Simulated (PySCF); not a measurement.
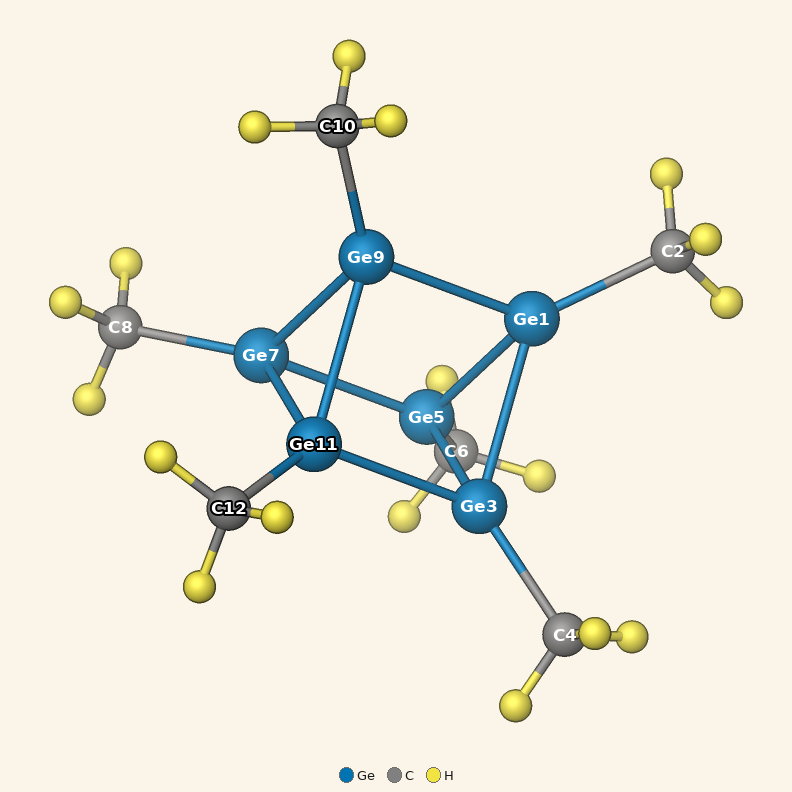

Atoms fade into the background with distance from the viewer. The geometry was computed by an optimisation with PBE0-D3(BJ)/def2-SVP. No frequency run is at hand to confirm it as a minimum.

### What is the conformation of the ring Ge1–Ge5–Ge7–Ge9?

It is planar. The Cremer–Pople amplitude Q is 0.00 Å.

### Give the torsion angles round the ring, beginning with the bond from its second to its third atom.

0°, 0°, 0°, 0°.

Time and hardware: the PBE0-D3(BJ)/def2-SVP geometry optimisation behind this took 9.1 min of wall time on 2 threads of AMD EPYC 9R45. Shared host.
